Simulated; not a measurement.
```xyz
5
Lattice="4.4081 0.0000 0.0000 -2.2040 3.8175 0.0000 0.0000 0.0000 4.2344" Properties=species:S:1:pos:R:3 pbc="T T T"
Sc    0.0000    2.5450    0.0000
Sc    0.0000    0.0000    0.0000
Ga    2.2041    1.2725    2.1172
N     2.2041    1.2725    0.0000
N     0.0000    2.5450    2.1172
```

Space group P-6m2; a structure generated by program, which may or may not match a known phase; spin-polarised.

Method: DFT PBE, scalar-relativistic, plane waves, PAW.

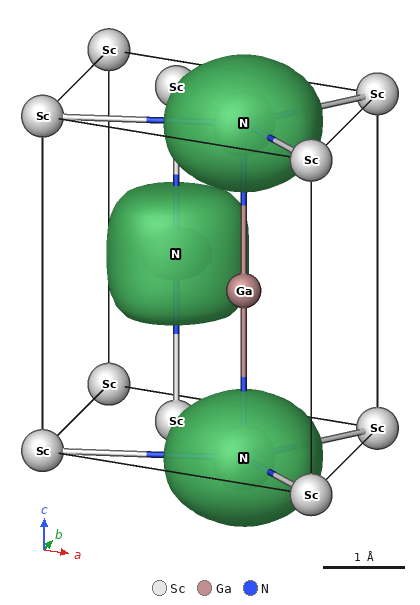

Sc$_{2}$GaN$_{2}$. Isosurface of the electron localisation function at 0.65 (green), seen slightly off an axis. Only the valence region is drawn (cores and ρ < 0.01 e/Å³ removed). Sticks mark near contacts.

Core electrons are frozen (PAW), and the valence fields are smoothed inside the atomic spheres.

> What do the ELF domains correspond to?

The ELF exceeds this value in two regions wrapped around N (the valence shell of each), counted in one cell of 5 atoms. Any copies at cell faces, edges or corners count once.

Values along some short contacts:
Sc–N (2.12 Å): the ELF peaks at about 0.90 in the valence shell of N, 0.6 Å from its nucleus, and is about 0.20 at the midpoint: no localised pair shows between them. Ga–N (2.12 Å): the ELF peaks at about 0.80 in the valence shell of N, 0.6 Å from its nucleus, and is about 0.30 at the midpoint.

Cost: the PBE cell relaxation behind this (5 atoms in its input) took 4.5 min of wall time on one thread of Intel Xeon Gold 6455B (Sapphire Rapids), with a peak memory of 0.68 GiB. Launch command: `dft run input.yaml --threads 1 --pin off --max-ram 2560MiB --backend cpu --events-out ev --progress --plain --runs-dir out`. The host was shared, so the time is rough. The program was a development build.
